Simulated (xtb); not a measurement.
Property calculation, with input and output: GaH₂S₂F (charge +1)

GaH₂S₂F, charge +1, multiplicity 2, computed with GFN2-xTB, GBSA solvent ch2cl2 (xtb 6.7.1).

The geometry is that of the parent species in another charge or spin state. The geometry comes from this level: GFN2-xTB.

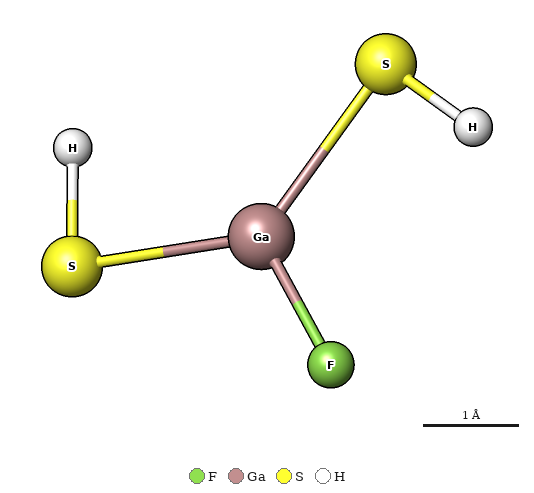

*The input geometry (ball-and-stick view, seen at a tilt). Sticks mark near contacts.*

**The input (struc.tmol)**
```
$coord
     -1.050479855418     -3.637250358373      1.235049406010  f
     -0.516197588203     -0.523095088558      0.128482479213  ga
      3.560640861281      0.559604597285      0.447052509303  s
     -3.804812373844      1.676867373948     -1.324660218840  s
      4.118884855757     -1.712186355217      1.354839145050  h
     -2.308035899573      3.636059830915     -1.840763320737  h
$end
```

Hardware: 1 thread of Intel Xeon (Granite Rapids), 128 GiB of memory available, shared host.

Command:
```bash
xtb struc.tmol --gfn 2 -c 1 --uhf 1 --gbsa ch2cl2 --vfukui | tee xtb.out
```

**The program's output**
```
* xtb version 6.7.1
   ID    Z sym.   atoms
    1    9 f      1
    2   31 ga     2
    3   16 s      3, 4
    4    1 h      5, 6

           -------------------------------------------------
          |                Calculation Setup                |
           -------------------------------------------------

          program call               : xtb struc.tmol --gfn 2 -c 1 --uhf 1 --gbsa ch2cl2 --vfukui
          coordinate file            : struc.tmol
          omp threads                :                     1

           -------------------------------------------------
          |                 G F N 2 - x T B                 |
           -------------------------------------------------

      * Hamiltonian:
        H0-scaling (s, p, d)           1.850000    2.230000    2.230000
        zeta-weighting                 0.500000
      * Dispersion:
        s8                             2.700000
        a1                             0.520000
        a2                             5.000000
        s9                             5.000000
      * Repulsion:
        kExp                           1.500000    1.000000
        rExp                           1.000000
      * Coulomb:
        alpha                          2.000000
        third order                    shell-resolved
        anisotropic                    true
        a3                             3.000000
        a5                             4.000000
        cn-shift                       1.200000
        cn-exp                         4.000000
        max-rad                        5.000000

      * Solvation model:               GBSA
        Solvent                        ch2cl2
        Parameter file                 internal GFN2-xTB/GBSA
        Dielectric constant                8.9300E+00
        Reference state                gsolv [1 M gas/solution]
        Free energy shift                  4.4408E-03 Eh       2.7867E+00 kcal/mol
        Temperature                        2.9815E+02 K
        Density                            1.3300E+00 kg/L
        Solvent mass                       8.4930E+01 g/mol
        Interaction kernel             Still
        Born radius scaling (c1)           1.4917E+00
        Born radii integrator          GBOBC
        Born offset                        0.0000E+00 a0       0.0000E+00 AA
        H-bond correction              false
        Ion screening                  false
        Surface tension                    1.0000E-05 Eh       1.5569E+01 dyn/cm
        Grid points                               230 per atom

          ...................................................
          :                      SETUP                      :
          :.................................................:
          :  # basis functions                  36          :
          :  # atomic orbitals                  33          :
          :  # shells                           13          :
          :  # electrons                        23          :
          :  max. iterations                   250          :
          :  Hamiltonian                  GFN2-xTB          :
          :  restarted?                      false          :
          :  GBSA solvation                   true          :
          :  PC potential                    false          :
          :  electronic temp.          300.0000000     K    :
          :  accuracy                    1.0000000          :
          :  -> integral cutoff          0.2500000E+02      :
          :  -> integral neglect         0.1000000E-07      :
          :  -> SCF convergence          0.1000000E-05 Eh   :
          :  -> wf. convergence          0.1000000E-03 e    :
          :  Broyden damping             0.4000000          :
          :  net charge                          1          :
          :  unpaired electrons                  1          :
          ...................................................

 iter      E             dE          RMSdq      gap      omega  full diag
   1    -13.1474272 -0.131474E+02  0.115E+01    3.17       0.0  T
   2    -13.1215301  0.258971E-01  0.939E+00    3.20       1.0  T
   3    -13.1206554  0.874784E-03  0.840E+00    3.03       1.0  T
   4    -13.1331065 -0.124512E-01  0.598E+00    3.34       1.0  T
   5    -13.1250503  0.805628E-02  0.611E+00    3.30       1.0  T
   6    -13.1602930 -0.352428E-01  0.727E-01    3.44       1.0  T
   7    -13.1577171  0.257590E-02  0.167E+00    3.43       1.0  T
   8    -13.1526880  0.502910E-02  0.279E+00    3.43       1.0  T
   9    -13.1600571 -0.736901E-02  0.513E-01    3.44       1.0  T
  10    -13.1599325  0.124539E-03  0.618E-01    3.44       1.0  T
  11    -13.1602866 -0.354039E-03  0.153E-01    3.44       1.0  T
  12    -13.1603076 -0.210686E-04  0.441E-02    3.44       1.0  T
  13    -13.1603090 -0.141960E-05  0.222E-02    3.44       1.8  T
  14    -13.1603095 -0.474785E-06  0.228E-03    3.44      17.9  T
  15    -13.1603095  0.163529E-08  0.258E-03    3.44      15.8  T
  16    -13.1603095 -0.568942E-08  0.887E-04    3.44      46.0  T
  17    -13.1603095 -0.774865E-09  0.270E-05    3.44    1513.1  T

   *** convergence criteria satisfied after 17 iterations ***

         #    Occupation            Energy/Eh            Energy/eV
      -------------------------------------------------------------
         1        2.0000           -0.8494843             -23.1156
       ...           ...                  ...                  ...
         6        2.0000           -0.5709306             -15.5358
         7        2.0000           -0.5441291             -14.8065
         8        2.0000           -0.5433919             -14.7864
         9        2.0000           -0.5337523             -14.5241
        10        1.9994           -0.5023543             -13.6698
        11        1.7196           -0.4962365             -13.5033
        12        1.2810           -0.4944489             -13.4546 (HOMO)
        13                         -0.3680245             -10.0145 (LUMO)
        14                         -0.2322650              -6.3203
        15                         -0.2247799              -6.1166
        16                         -0.2129863              -5.7957
        17                         -0.1373560              -3.7376
       ...                                ...                  ...
        33                          1.3692476              37.2591
      -------------------------------------------------------------
                  HL-Gap            0.1264245 Eh            3.4402 eV
             Fermi-level           -0.4632890 Eh          -12.6067 eV

 SCC (total)                   0 d,  0 h,  0 min,  0.005 sec
 SCC setup                      ...        0 min,  0.000 sec (  2.774%)
 Dispersion                     ...        0 min,  0.000 sec (  0.485%)
 classical contributions        ...        0 min,  0.000 sec (  0.210%)
 integral evaluation            ...        0 min,  0.001 sec ( 14.629%)
 iterations                     ...        0 min,  0.003 sec ( 57.639%)
 molecular gradient             ...        0 min,  0.001 sec ( 22.942%)
 printout                       ...        0 min,  0.000 sec (  1.205%)

         :::::::::::::::::::::::::::::::::::::::::::::::::::::
         ::                     SUMMARY                     ::
         :::::::::::::::::::::::::::::::::::::::::::::::::::::
         :: total energy             -13.129717704223 Eh    ::
         :: total w/o Gsasa/hb       -13.121623769706 Eh    ::
         :: gradient norm              0.027867681114 Eh/a0 ::
         :: HOMO-LUMO gap              3.440184393475 eV    ::
         ::.................................................::
         :: SCC energy               -13.160307443813 Eh    ::
         :: -> isotropic ES            0.151194507201 Eh    ::
         :: -> anisotropic ES         -0.002250525858 Eh    ::
         :: -> anisotropic XC          0.000366004282 Eh    ::
         :: -> dispersion             -0.003584272099 Eh    ::
         :: -> Gsolv                  -0.087538905885 Eh    ::
         ::    -> Gelec               -0.079444971369 Eh    ::
         ::    -> Gsasa               -0.012534763690 Eh    ::
         ::    -> Ghb                  0.000000000000 Eh    ::
         ::    -> Gshift               0.004440829173 Eh    ::
         :: repulsion energy           0.030589739590 Eh    ::
         :: add. restraining           0.000000000000 Eh    ::
         :: total charge               1.000000000789 e     ::
         :::::::::::::::::::::::::::::::::::::::::::::::::::::

Fukui index Calculation

Run single point for reduced species

 iter      E             dE          RMSdq      gap      omega  full diag
   1    -13.6153033 -0.136153E+02  0.510E+00    3.44       0.0  T
   2    -13.6183230 -0.301977E-02  0.300E+00    3.21       1.0  T
   3    -13.6192962 -0.973180E-03  0.107E+00    2.94       1.0  T
   4    -13.6192494  0.467838E-04  0.351E-01    2.98       1.0  T
   5    -13.6193810 -0.131538E-03  0.208E-01    2.95       1.0  T
   6    -13.6193803  0.652091E-06  0.580E-02    2.94       1.0  T
   7    -13.6193830 -0.264806E-05  0.206E-02    2.95       2.0  T
   8    -13.6193831 -0.119928E-06  0.597E-03    2.95       6.8  T
   9    -13.6193831 -0.474838E-10  0.236E-03    2.95      17.3  T
  10    -13.6193831 -0.350453E-08  0.583E-04    2.95      70.0  T
  11    -13.6193831 -0.148514E-09  0.155E-04    2.95     262.7  T
     SCC iter.                  ...        0 min,  0.002 sec
     gradient                   ...        0 min,  0.001 sec

Run single point for oxidized species

 iter      E             dE          RMSdq      gap      omega  full diag
   1    -12.6308727 -0.126309E+02  0.510E+00    0.05       0.0  T
   2    -12.6250191  0.585358E-02  0.451E+00    0.03       1.0  T
   3    -12.5353475  0.896716E-01  0.115E+01    0.22       1.0  T
   4    -12.6285703 -0.932228E-01  0.333E+00    0.07       1.0  T
   5    -12.6141616  0.144087E-01  0.536E+00    0.03       1.0  T
   6    -12.6247252 -0.105635E-01  0.382E+00    0.04       1.0  T
   7    -12.6245235  0.201670E-03  0.414E+00    0.03       1.0  T
   8    -12.6273183 -0.279485E-02  0.375E+00    0.02       1.0  T
   9    -12.6327230 -0.540470E-02  0.190E+00    0.07       1.0  T
  10    -12.6339131 -0.119009E-02  0.153E+00    0.07       1.0  T
  11    -12.6355854 -0.167228E-02  0.413E-01    0.06       1.0  T
  12    -12.6357157 -0.130287E-03  0.112E-01    0.06       1.0  T
  13    -12.6357252 -0.952640E-05  0.157E-02    0.06       2.6  T
  14    -12.6357239  0.136036E-05  0.414E-02    0.06       1.0  T
  15    -12.6357252 -0.137768E-05  0.105E-02    0.06       3.9  T
  16    -12.6357253 -0.679203E-07  0.156E-03    0.06      26.2  T
  17    -12.6357253  0.113164E-08  0.191E-03    0.06      21.3  T
  18    -12.6357253 -0.281754E-08  0.591E-04    0.06      69.1  T
  19    -12.6357253 -0.206093E-09  0.261E-04    0.06     156.5  T
     SCC iter.                  ...        0 min,  0.003 sec
     gradient                   ...        0 min,  0.001 sec

Fukui functions:
     #        f(+)     f(-)     f(0)
     1f       0.042    0.061    0.051
     2ga      0.101    0.052    0.077
     3s       0.396    0.418    0.407
     4s       0.381    0.416    0.399
     5h       0.038    0.026    0.032
     6h       0.042    0.026    0.034
           -------------------------------------------------
          |                Property Printout                |
           -------------------------------------------------

    * Orbital Energies and Occupations

         #    Occupation            Energy/Eh            Energy/eV
      -------------------------------------------------------------
         1        2.0000           -0.8494843             -23.1156
         2        2.0000           -0.8143171             -22.1587
         3        2.0000           -0.8132098             -22.1286
         4        2.0000           -0.6376415             -17.3511
         5        2.0000           -0.5763277             -15.6827
         6        2.0000           -0.5709306             -15.5358
         7        2.0000           -0.5441291             -14.8065
         8        2.0000           -0.5433919             -14.7864
         9        2.0000           -0.5337523             -14.5241
        10        1.9994           -0.5023543             -13.6698
        11        1.7196           -0.4962365             -13.5033
        12        1.2810           -0.4944489             -13.4546 (HOMO)
        13                         -0.3680245             -10.0145 (LUMO)
        14                         -0.2322650              -6.3203
        15                         -0.2247799              -6.1166
        16                         -0.2129863              -5.7957
        17                         -0.1373560              -3.7376
        18                         -0.1109225              -3.0184
        19                         -0.0962884              -2.6201
        20                         -0.0943989              -2.5687
        21                         -0.0884229              -2.4061
        22                         -0.0878259              -2.3899
        23                         -0.0697618              -1.8983
       ...                                ...                  ...
        33                          1.3692476              37.2591
      -------------------------------------------------------------
                  HL-Gap            0.1264245 Eh            3.4402 eV
             Fermi-level           -0.4632890 Eh          -12.6067 eV

     #   Z          covCN         q      C6AA      α(0)
     1   9 f        0.692    -0.268    11.977     4.086
     2  31 ga       2.417     0.276   211.745    32.633
     3  16 s        1.785     0.226   132.140    19.348
     4  16 s        1.786     0.230   131.986    19.337
     5   1 h        0.923     0.262     0.831     1.426
     6   1 h        0.923     0.273     0.794     1.394

 Mol. C6AA /au·bohr⁶  :       1785.701208
 Mol. C8AA /au·bohr⁸  :     110287.106905
 Mol. α(0) /au        :         78.223512

Wiberg/Mayer (AO) data.
largest (>0.10) Wiberg bond orders for each atom

 ---------------------------------------------------------------------------
     #   Z sym  total        # sym  WBO       # sym  WBO       # sym  WBO
 ---------------------------------------------------------------------------
     1   9 f    1.281 --     2 ga   1.102
     2  31 ga   3.116 --     1 f    1.102     4 s    0.972     3 s    0.923
     3  16 s    2.234 --     2 ga   0.923     5 h    0.869     4 s    0.353
     4  16 s    2.275 --     2 ga   0.972     6 h    0.861     3 s    0.353
     5   1 h    0.931 --     3 s    0.869
     6   1 h    0.925 --     4 s    0.861
 ---------------------------------------------------------------------------

Topologies differ in total number of bonds
Writing topology from bond orders to xtbtopo.mol

molecular dipole:
                 x           y           z       tot (Debye)
 q only:        0.519       1.887      -0.646
   full:        0.497       1.694      -0.573       4.718
molecular quadrupole (traceless):
                xx          xy          yy          xz          yz          zz
 q only:       10.349      -9.166      -5.043       6.713      -2.558      -5.305
  q+dip:        9.051      -9.384      -4.905       6.293      -2.101      -4.146
   full:        8.153      -9.414      -5.910       5.676      -0.732      -2.243

           -------------------------------------------------
          | TOTAL ENERGY              -13.129717704223 Eh   |
          | GRADIENT NORM               0.027867681114 Eh/α |
          | HOMO-LUMO GAP               3.440184393475 eV   |
           -------------------------------------------------

------------------------------------------------------------------------
------------------------------------------------------------------------
 total:
 *  cpu-time:     0 d,  0 h,  0 min,  0.020 sec
 * ratio c/w:     1.000 speedup
 SCF:
 *  cpu-time:     0 d,  0 h,  0 min,  0.005 sec
 * ratio c/w:     1.000 speedup
```

**Standard error**
```
normal termination of xtb
```

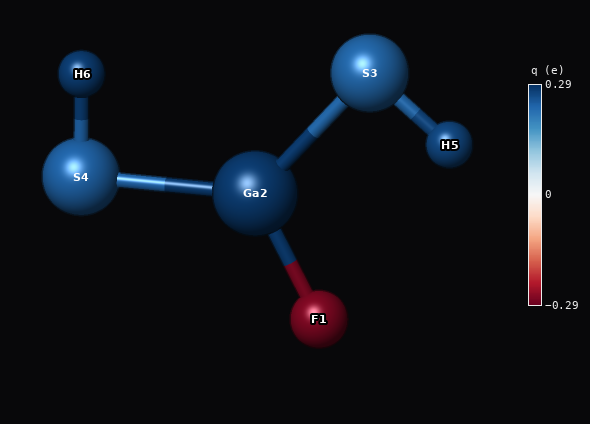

*Mulliken charges, as the colour of each atom (ball-and-stick view, seen at a tilt; atoms are numbered from 1 in the order of the input).*

By element: F −0.27, Ga +0.28, S +0.23 and H +0.26 to +0.27 e.

**Summary**

- outcome: converged
- electrons treated: 23
- total energy: −13.129718 hartree
- dispersion energy: −0.003584 hartree
- solvation energy: −0.087539 hartree
- basis functions: 36
- peak memory: 0.068 GiB
